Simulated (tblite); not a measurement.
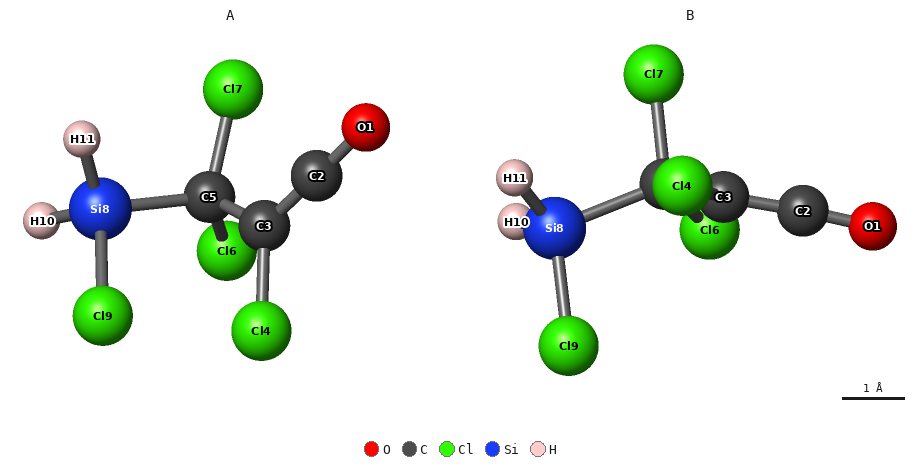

Two geometries of C$_{3}$H$_{2}$Cl$_{4}$OSi, drawn at one scale. One is the start of a relaxation, the other its converged end. Style: ball-and-stick. Shown from a free direction.

Theory: GFN2-xTB geometry optimisation, gas phase (tblite). 

Which of the two is the end point?

Answer. Structure B is the relaxed one. The largest move after the best rigid fit is that of Cl4, 2.79 Å. Largest moves by element: Cl 2.79 Å, O 2.05 Å, C 0.82 Å, H 0.77 Å, Si 0.34 Å. Near-neighbour distances that change, for instance: Cl4–Cl9 2.580 → 3.692 Å, C2–Cl7 2.730 → 3.526 Å, Cl4–Si8 3.412 → 3.284 Å, Si8–Cl9 2.119 → 1.992 Å. Among the angles between lasting bonds that change: C3–C5–Si8 106.0° → 115.1°, C5–Si8–H10 111.8° → 103.9°, Cl9–Si8–H11 106.4° → 112.6°. Among other motions, groups turn about C3–C5 by about 100°. The energy falls by 113.2 kJ/mol in 152 geometry steps.

Timing: the GFN2-xTB geometry optimisation behind this (11 atoms in its input) took 1.5 s of wall time on one thread of Arm Neoverse V2, with a peak memory of 0.18 GiB. The host was shared, so the time is rough.
